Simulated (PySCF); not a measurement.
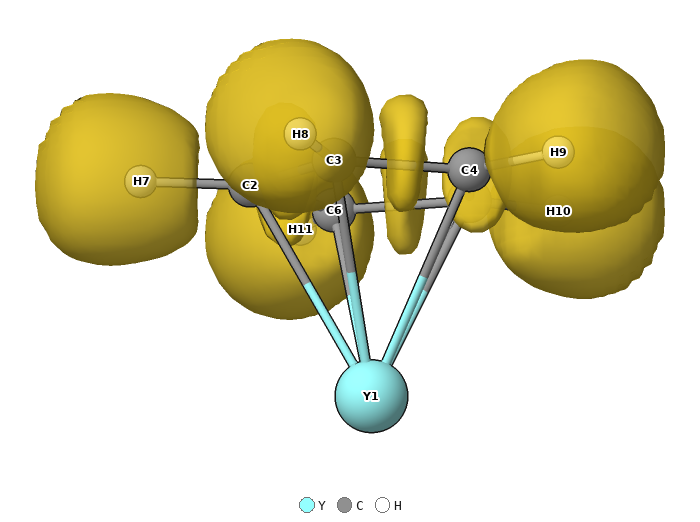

Figure 1: C₅H₅Y (charge +2). Isosurface of the ELF at 0.85 (yellow), seen from one side. Core shells and regions of very low density are left out.

Core potentials replace the inner electrons of Y.

These are results of RKS PBE0, Y def2-SVP with ECP28, C def2-SVP, H def2-SVP; non-relativistic Hamiltonian with scalar-relativistic core potentials where named; density fitting in PySCF 2.14.0, not measurements.

```xyz
11

Y     0.0000    0.0000   -0.8834
C     1.2102    0.0000    1.2759
C     0.3740    1.1510    1.2759
C    -0.9791    0.7113    1.2759
C    -0.9791   -0.7113    1.2759
C     0.3740   -1.1510    1.2759
H     2.3052    0.0000    1.3136
H     0.7123    2.1924    1.3136
H    -1.8649    1.3550    1.3136
H    -1.8649   -1.3549    1.3136
H     0.7123   -2.1924    1.3136
```

Describe the localisation domains.

The surface consists of five regions between bonded C–C atoms (shared pairs) and five regions around hydrogen nuclei. Along the contacts the grid gives the following. C–C (1.42 Å): the ELF peaks at about 0.95 between the atoms, as expected for localised, covalent bonding. C–Y (2.48 Å): the ELF peaks at about 0.65 in the valence shell of C, 0.8 Å from its nucleus, and is about 0.20 at the midpoint.

Cost: the PySCF run behind this (11 atoms in its input) needed 25 s of wall time on 2 threads of Arm Neoverse V1. The host was shared with other jobs.
